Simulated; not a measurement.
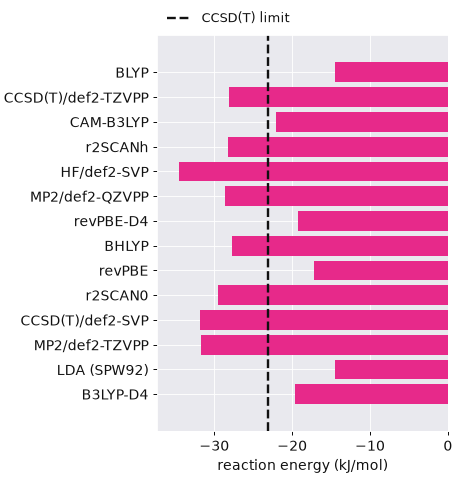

Electronic reaction energy of Ge₂H₃F₃ ([F][Ge]([F])([F])[GeH3]) + HBr (Br) → GeBrF₃ ([F][Ge]([F])([F])[Br]) + GeH₄ ([GeH4]) (SMILES in brackets) at several levels (functionals in def2-TZVPP unless a basis is named), isolated molecules at PBE0-D4 triple-zeta geometries, minima by their frequencies, no zero-point or thermal terms. The line is frozen-core CCSD(T) at the basis limit (MP2 extrapolated from triple and quadruple zeta, plus CCSD(T) less MP2 in a smaller set). No dispersion term is added to BLYP, CAM-B3LYP, r2SCANh, BHLYP, revPBE and r2SCAN0. The distance of CCSD(T)/def2-TZVPP, HF/def2-SVP, MP2/def2-QZVPP, CCSD(T)/def2-SVP and MP2/def2-TZVPP to the limit includes basis error. The limit lies 5.0 kJ/mol from CCSD(T)/def2-TZVPP, so the line itself is uncertain by a part of that.

What range do the values span, the line included?

Answer. From −34.6 kJ/mol (HF/def2-SVP) to −14.5 kJ/mol (LDA (SPW92)).

Give the values.

Answer.
```
             level  kJ/mol  less CCSD(T) limit
              BLYP   −14.5                 8.6
CCSD(T)/def2-TZVPP   −28.2                −5.0
         CAM-B3LYP   −22.0                 1.1
           r2SCANh   −28.2                −5.0
       HF/def2-SVP   −34.6               −11.4
    MP2/def2-QZVPP   −28.7                −5.5
         revPBE-D4   −19.3                 3.8
             BHLYP   −27.8                −4.6
            revPBE   −17.2                 5.9
           r2SCAN0   −29.6                −6.4
  CCSD(T)/def2-SVP   −31.8                −8.6
    MP2/def2-TZVPP   −31.8                −8.6
       LDA (SPW92)   −14.5                 8.6
          B3LYP-D4   −19.7                 3.5
     CCSD(T) limit   −23.1                 0.0
```

Caveats: no scalar relativity up to krypton; outer-core shells are correlated without core-valence functions, which makes the correlated values less sure.
